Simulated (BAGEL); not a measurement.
**BCl2 (SMILES Cl[B]Cl) at 6 levels**

We compute a comparison of 6 runs (UHF/STO-3G, UHF/3-21G, UHF/def2-SVP, UHF/6-311G**, UHF/cc-pVTZ) of BCl2. 

Program for the calculation: BAGEL 1.2.2.

4 further runs of the same task are left out: 4 set aside as unsound or not needed.

## Step 1: Starting point

The species is BCl2 (3 atoms), meant as a doublet with charge 0. SMILES: `Cl[B]Cl`. The shape is that of a PBE0-D4/def2-TZVP optimisation.

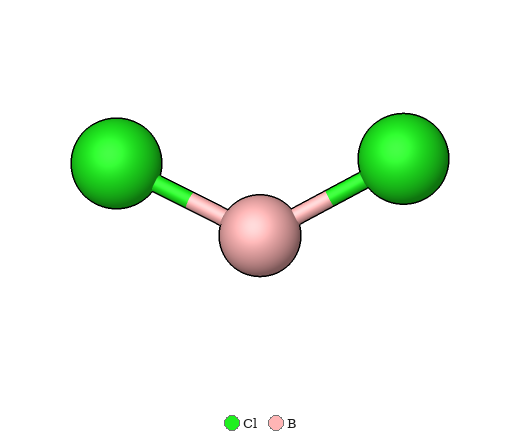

Viewed from a chosen angle; chlorine green, boron pink.

## Step 2: A single-point energy at UHF/STO-3G (density fitting with qzvpp-jkfit) (run 1)

The input, job.json:

```json
{ "bagel": [

{
  "title": "molecule",
  "basis": "sto-3g",
  "df_basis": "qzvpp-jkfit",
  "geometry": [
    { "atom": "Cl", "xyz": [  0.70203326, -2.88296618,  0.05669178 ] },
    { "atom": "B", "xyz": [ -0.87664395, -0.09505322, -0.48547064 ] },
    { "atom": "Cl", "xyz": [  0.15401268,  2.85556515,  0.40383447 ] }
  ]
},
{
  "title": "uhf",
  "nopen": 1
},
{
  "title": "print",
  "file": "orbitals.molden",
  "orbitals": true
}

]}
```

Started as:

```bash
$ BAGEL_NUM_THREADS=1 BAGEL job.json > job.out
```

Output:

```text
* using 1 threads per process

  ===============================================================
  ===============================================================

  *** Geometry ***

  { "atom" : "Cl", "xyz" : [      0.702033,     -2.882966,      0.056692 ] },
  { "atom" : "B", "xyz" : [     -0.876644,     -0.095053,     -0.485471 ] },
  { "atom" : "Cl", "xyz" : [      0.154013,      2.855565,      0.403834 ] },

  Number of auxiliary basis functions:      331

  Since a DF basis is specified, we compute 2- and 3-index integrals:
    o Being stored without compression. Storage requirement is 0.001 GB

  Number of basis functions:       23
  Number of electrons      :       39

    * METHOD: MOLECULE                             0.06

  *** Open-shell HF ***

  === Nuclear Repulsion ===
   102.3590783802

      * DIIS with orbital gradients will be used.

  === UHF iteration (sto-3g) ===
      0       -933.44540825          0.03205202           0.01
      1       -933.52041638          0.00895242           0.01
      2       -933.52946576          0.00321083           0.01
      3       -933.53109090          0.00137038           0.01
      4       -933.53186880          0.00011833           0.01
      5       -933.53190506          0.00004129           0.01
      6       -933.53191013          0.00000940           0.01
      7       -933.53191127          0.00000563           0.01
      8       -933.53191163          0.00000110           0.01
      9       -933.53191163          0.00000052           0.01
     10       -933.53191163          0.00000007           0.01
     11       -933.53191163          0.00000002           0.01
     12       -933.53191163          0.00000001           0.01
    * SCF iteration converged.

    * S^2 (UHF) is 0.7537

    * Permanent dipole moment:
           (    0.376883,     0.023581,     0.206765) a.u.

    * METHOD: UHF                                  0.22

    * METHOD: PRINT                                0.00

  ===============================================================
```

Wall time 0.5 s (1 thread of Intel Xeon Platinum 8375C at 2.90GHz (Ice Lake), shared host).

## Step 3: The energy at UHF/3-21G (density fitting with qzvpp-jkfit) (run 2)

The input, input.json:

```json
{ "bagel": [

{
  "title": "molecule",
  "basis": "3-21g",
  "df_basis": "qzvpp-jkfit",
  "angstrom": "false",
  "geometry": [
    { "atom": "Cl", "xyz": [     0.70203326,    -2.88296618,     0.05669178 ] },
    { "atom": "B", "xyz": [    -0.87664395,    -0.09505322,    -0.48547064 ] },
    { "atom": "Cl", "xyz": [     0.15401268,     2.85556515,     0.40383447 ] }
  ]
},

{ "title": "uhf", "charge": 0, "nopen": 1 },

{ "title": "print", "file": "orbitals.molden", "orbitals": "true" }

]}
```

Started as:

```bash
$ BAGEL_NUM_THREADS=1 BAGEL input.json > input.out
```

Output:

```text
* using 1 threads per process

  ===============================================================
  ===============================================================

  *** Geometry ***

  { "atom" : "Cl", "xyz" : [      0.702033,     -2.882966,      0.056692 ] },
  { "atom" : "B", "xyz" : [     -0.876644,     -0.095053,     -0.485471 ] },
  { "atom" : "Cl", "xyz" : [      0.154013,      2.855565,      0.403834 ] },

  Number of auxiliary basis functions:      331

  Since a DF basis is specified, we compute 2- and 3-index integrals:
    o Being stored without compression. Storage requirement is 0.003 GB

  Number of basis functions:       35
  Number of electrons      :       39

    * METHOD: MOLECULE                             0.11

  *** Open-shell HF ***

  === Nuclear Repulsion ===
   102.3590783802

      * DIIS with orbital gradients will be used.

  === UHF iteration (3-21g) ===
      0       -939.06530244          0.02913111           0.03
      1       -939.12047060          0.01356414           0.03
      2       -939.13129120          0.00532694           0.03
      3       -939.13363579          0.00165097           0.03
      4       -939.13452889          0.00022945           0.03
      5       -939.13458470          0.00008309           0.03
      6       -939.13459984          0.00002021           0.03
      7       -939.13460200          0.00000935           0.02
      8       -939.13460269          0.00000294           0.02
      9       -939.13460272          0.00000084           0.02
     10       -939.13460272          0.00000022           0.02
     11       -939.13460272          0.00000008           0.02
     12       -939.13460272          0.00000002           0.02
     13       -939.13460272          0.00000001           0.02
    * SCF iteration converged.

    * S^2 (UHF) is 0.7544

    * Permanent dipole moment:
           (    0.185423,     0.011661,     0.101733) a.u.

    * METHOD: UHF                                  0.44

    * METHOD: PRINT                                0.00

  ===============================================================
```

It took 0.76 s on 1 thread of Intel Xeon Platinum 8375C at 2.90GHz (Ice Lake), shared host.

Run 3 isn't shown in full; the table further down has it.

## Step 4: The energy at UHF/def2-SVP (density fitting with svp-jkfit) (run 4)

The input, input.json:

```json
{ "bagel" : [

{
  "title" : "molecule",
  "basis" : "svp",
  "df_basis" : "svp-jkfit",
  "geometry" : [
    { "atom" : "Cl", "xyz" : [  0.70203326, -2.88296618,  0.05669178 ] },
    { "atom" : "B", "xyz" : [ -0.87664395, -0.09505322, -0.48547064 ] },
    { "atom" : "Cl", "xyz" : [  0.15401268,  2.85556515,  0.40383447 ] }
  ]
},
{ "title" : "uhf", "nopen" : 1 },
{ "title" : "print", "file" : "orbitals.molden", "orbitals" : true }

]}
```

Started as:

```bash
$ BAGEL_NUM_THREADS=1 BAGEL input.json > input.out
```

Output:

```text
* using 1 threads per process

  ===============================================================
  ===============================================================

  *** Geometry ***

  { "atom" : "Cl", "xyz" : [      0.702033,     -2.882966,      0.056692 ] },
  { "atom" : "B", "xyz" : [     -0.876644,     -0.095053,     -0.485471 ] },
  { "atom" : "Cl", "xyz" : [      0.154013,      2.855565,      0.403834 ] },

  Number of auxiliary basis functions:      331

  Since a DF basis is specified, we compute 2- and 3-index integrals:
    o Being stored without compression. Storage requirement is 0.007 GB

  Number of basis functions:       50
  Number of electrons      :       39

    * METHOD: MOLECULE                             0.09

  *** Open-shell HF ***

  === Nuclear Repulsion ===
   102.3590783802

      * DIIS with orbital gradients will be used.

  === UHF iteration (svp) ===
      0       -943.34757178          0.01453678           0.04
      1       -943.38399542          0.00674553           0.04
      2       -943.39139577          0.00340566           0.04
      3       -943.39305011          0.00134164           0.03
      4       -943.39387231          0.00025121           0.03
      5       -943.39394097          0.00008103           0.04
      6       -943.39395714          0.00002005           0.03
      7       -943.39395923          0.00000957           0.04
      8       -943.39396000          0.00000265           0.04
      9       -943.39396003          0.00000086           0.03
     10       -943.39396004          0.00000028           0.04
     11       -943.39396004          0.00000009           0.04
     12       -943.39396004          0.00000003           0.03
     13       -943.39396004          0.00000001           0.04
     14       -943.39396004          0.00000001           0.03
    * SCF iteration converged.

    * S^2 (UHF) is 0.7546

    * Permanent dipole moment:
           (    0.004244,     0.000378,     0.002341) a.u.

    * METHOD: UHF                                  0.58

    * METHOD: PRINT                                0.00

  ===============================================================
```

It took 0.93 s on 1 thread of Intel Xeon Platinum 8375C at 2.90GHz (Ice Lake), shared host.

Run 5 isn't shown in full; the table further down has it.

## Step 5: The energy at UHF/cc-pVTZ (density fitting with qzvpp-jkfit) (run 6)

The input, input.json:

```json
{ "bagel": [

{
  "title": "molecule",
  "basis": "cc-pvtz.json",
  "df_basis": "qzvpp-jkfit",
  "geometry": [
    { "atom": "Cl", "xyz": [  0.70203326, -2.88296618,  0.05669178 ] },
    { "atom": "B", "xyz": [ -0.87664395, -0.09505322, -0.48547064 ] },
    { "atom": "Cl", "xyz": [  0.15401268,  2.85556515,  0.40383447 ] }
  ]
},
{ "title": "uhf", "nopen": 1 },
{ "title": "print", "file": "orbitals.molden", "orbitals": true }

]}
```

The basis set cc-pVTZ is read from a file made from the Basis Set Exchange's data (not shown).

Started as:

```bash
$ BAGEL_NUM_THREADS=1 BAGEL input.json > input.out
```

Output:

```text
* using 1 threads per process

  ===============================================================
  ===============================================================

  *** Geometry ***

  { "atom" : "Cl", "xyz" : [      0.702033,     -2.882966,      0.056692 ] },
  { "atom" : "B", "xyz" : [     -0.876644,     -0.095053,     -0.485471 ] },
  { "atom" : "Cl", "xyz" : [      0.154013,      2.855565,      0.403834 ] },

  Number of auxiliary basis functions:      331

  Since a DF basis is specified, we compute 2- and 3-index integrals:
    o Being stored without compression. Storage requirement is 0.025 GB

  Number of basis functions:       98
  Number of electrons      :       39

    * METHOD: MOLECULE                             0.17

  *** Open-shell HF ***

  === Nuclear Repulsion ===
   102.3590783802

      * DIIS with orbital gradients will be used.

  === UHF iteration (cc-pvtz.json) ===
      0       -943.67658841          0.01671730           0.09
      1       -943.73123381          0.01018862           0.08
      2       -943.74440125          0.00539578           0.08
      3       -943.74832098          0.00129586           0.08
      4       -943.74954505          0.00029687           0.08
      5       -943.74965033          0.00010339           0.08
      6       -943.74968203          0.00002344           0.08
      7       -943.74968582          0.00001197           0.08
      8       -943.74968729          0.00000554           0.08
      9       -943.74968764          0.00000141           0.08
     10       -943.74968765          0.00000043           0.08
     11       -943.74968765          0.00000015           0.08
     12       -943.74968765          0.00000005           0.08
     13       -943.74968765          0.00000002           0.08
     14       -943.74968765          0.00000001           0.08
     15       -943.74968765          0.00000001           0.11
    * SCF iteration converged.

    * S^2 (UHF) is 0.7556

    * Permanent dipole moment:
           (    0.009188,     0.000686,     0.005053) a.u.

    * METHOD: UHF                                  1.48

    * METHOD: PRINT                                0.03

  ===============================================================
```

Wall time 1.9 s (1 thread of Intel Xeon Platinum 8375C at 2.90GHz (Ice Lake), shared host).

## Step 6: Overview of the runs

```csv
run,level,integral approximation,energy (Eh),dipole moment (D),⟨S²⟩,wall time
1,UHF/STO-3G (density fitting with qzvpp-jkfit),qzvpp-jkfit,-933.531912,1.09,0.754,0.5 s
2,UHF/3-21G (density fitting with qzvpp-jkfit),qzvpp-jkfit,-939.134603,0.54,0.754,0.76 s
3,UHF/def2-SVP (density fitting with qzvpp-jkfit),qzvpp-jkfit,-943.393960,0.01,0.755,0.99 s
4,UHF/def2-SVP (density fitting with svp-jkfit),svp-jkfit,-943.393960,0.01,0.755,0.93 s
5,UHF/6-311G** (density fitting with qzvpp-jkfit),qzvpp-jkfit,-943.721320,0.20,0.755,1.3 s
6,UHF/cc-pVTZ (density fitting with qzvpp-jkfit),qzvpp-jkfit,-943.749688,0.03,0.756,1.9 s
```

## Step 7: Summary of results

```
            quantity          value
 run 6: total energy  -943.74969 Eh
run 6: dipole moment         0.03 D
         run 6: ⟨S²⟩          0.756
```

**Reading.** The dipole moment (its size) runs from 0.01 D (UHF/def2-SVP) to 1.09 D (UHF/STO-3G). In run 1 the basis is minimal, so the values are rough. All runs together took 6.4 s, the longest 1.9 s.
